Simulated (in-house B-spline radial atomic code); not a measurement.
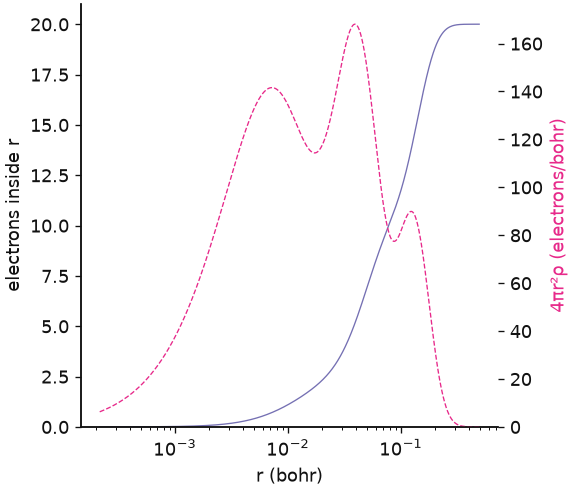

The uranium ion U⁷²⁺ in the configuration [Ar] 3d2 (high spin). Computed with an in-house B-spline radial code: scalar-relativistic (spin-free one-electron X2C) PBE, spin-polarised, spherical fractional occupations, Fermi nucleus, basis-set limit. Radial functions and radii carry no picture-change correction.

The plot shows the number of electrons inside radius r (solid) and the radial density 4πr²ρ (dashed).

Read the plot.

Answer. The count levels off at 20 electrons. Half of them lie within 0.0784 bohr, 90 % within 0.181 bohr and 99 % within 0.260 bohr. The radial density has minima at 0.017 and 0.087 bohr, where the count stands at 2.0 and 10.7; these part the shells that the density resolves.

Time and hardware: the run behind this took 0.15 s on one thread (processor not recorded).
